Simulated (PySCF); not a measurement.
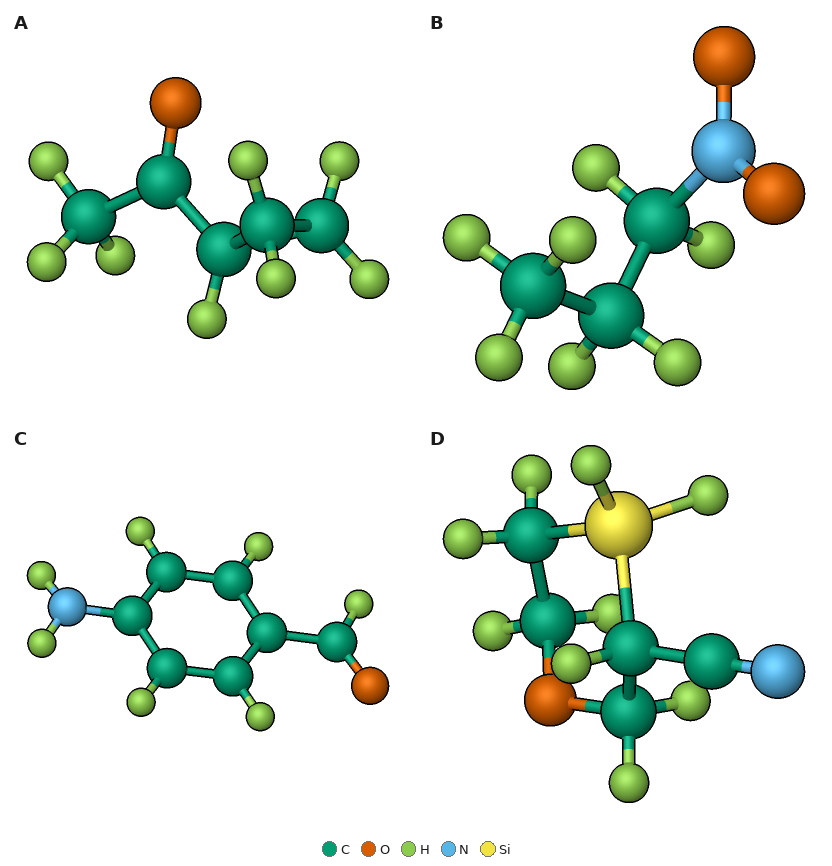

Figure made from data computed with PySCF.

```xyz
16
charge 0, multiplicity 1
N     2.9450   -0.0825   -0.0735
C     1.5891    0.0252    0.0333
C     0.7583   -1.0965   -0.1653
C    -0.6148   -0.9826   -0.0258
C    -1.2084    0.2404    0.3110
C    -2.6648    0.3560    0.4450
O    -3.2611    1.3717    0.7167
C    -0.3821    1.3575    0.5113
C     0.9890    1.2576    0.3775
H     3.5043    0.7565   -0.1151
H     3.3424   -0.9060   -0.5004
H     1.2080   -2.0573   -0.4289
H    -1.2495   -1.8601   -0.1848
H    -3.2191   -0.6041    0.2685
H    -0.8556    2.3066    0.7741
H     1.6234    2.1336    0.5378
```

Which picture belongs to the input above?

C. The file holds C7H7NO, `Nc1ccc(C=O)cc1`.

Run times: 4 timed runs behind this (inputs of 13 to 17 atoms) needed 29 s to 3.6 min of wall time each, on one thread of various AMD EPYC and Intel Xeon processors. The hosts were shared with other jobs.
